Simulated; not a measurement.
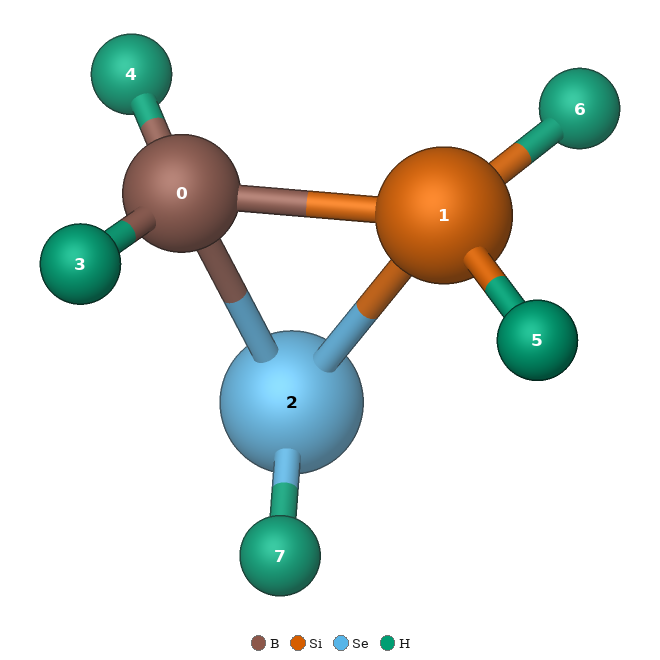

The structure as it stands in the input. Atoms are numbered from 0, in the order of the input.

Input:

```yaml
crystal:
  periodic: [false, false, false]
  atoms:
    - {symbol: B, position_ang: [-0.828426, 0.040531, -0.777467]}
    - {symbol: Si, position_ang: [0.526195, 0.867191, 0.358140]}
    - {symbol: Se, position_ang: [0.675053, -1.461921, -0.150109]}
    - {symbol: H, position_ang: [-1.891973, -0.261694, -0.328530]}
    - {symbol: H, position_ang: [-0.659135, 0.151832, -1.956672]}
    - {symbol: H, position_ang: [0.468772, 0.972202, 1.837660]}
    - {symbol: H, position_ang: [1.779742, 1.478679, -0.147970]}
    - {symbol: H, position_ang: [0.021773, -1.843919, 1.109250]}
basis:
  gaussian: {orbitals: "6-31G*"}
hamiltonian: {xc: {name: r2SCAN}, dispersion: d3bj}
md: {timestep: 0.5 fs, n_steps: 30, ensemble: nvt_nose_hoover, temperature: 500, initial_velocities: maxwell_boltzmann, seed: 615}
```

Command:

```sh
dft run in.yaml --threads 2 --pin off --events-out ev --progress --plain --max-ram 4352MiB
```

What the program printed (its end):

```
mean field -73974.29900962 eV, -2718.5053470226 hartree, gradient 1.5e-5 eV, S^2 0.000000; 1 other end points of the search recorded, 0 dependent functions left out
the calculation of the forces begins
reference -73974.29901893 eV, -2718.5053473651 hartree; 29, 29 occupied and 50, 50 virtual orbitals, 943 factors
md step    30: t =    15.00 fs  T =   267.3 K  F+E_penalty+E_count = -73974.34850508 eV  E_kin = 0.207318 eV  conserved = -73974.14249766 eV  (47 SCF iters)
Total energy: -73974.34851440 eV, -2718.5071662898 hartree
Atom 0 at    -0.904417     0.027746    -0.823874 Å, force     0.517032     0.699657     0.723254 eV/Å
Atom 1 at     0.551114     0.875997     0.370599 Å, force    -1.150444    -0.318721    -0.597521 eV/Å
Atom 2 at     0.682351    -1.468518    -0.146358 Å, force     0.205290     0.351140    -0.620162 eV/Å
Atom 3 at    -1.957987    -0.335536    -0.347765 Å, force     0.377582     0.086413    -0.092240 eV/Å
Atom 4 at    -0.800895     0.316640    -1.979516 Å, force     0.114269    -0.249758    -0.093237 eV/Å
Atom 5 at     0.501786     0.941329     1.853152 Å, force     0.079560    -0.000910     0.091021 eV/Å
Atom 6 at     1.740573     1.610623    -0.130203 Å, force     0.112927    -0.151096    -0.063605 eV/Å
Atom 7 at    -0.215391    -1.627365     0.974766 Å, force    -0.256217    -0.416725     0.652489 eV/Å
Dipole moment:     0.193724    -0.037262     0.270901 e Å
```

Self-consistency was reached.

Time and hardware: the run behind this (8 atoms in its input) needed 79 s (wall time) on 2 threads of Intel Xeon Platinum 8259CL. The host was shared, and the program was a development build.
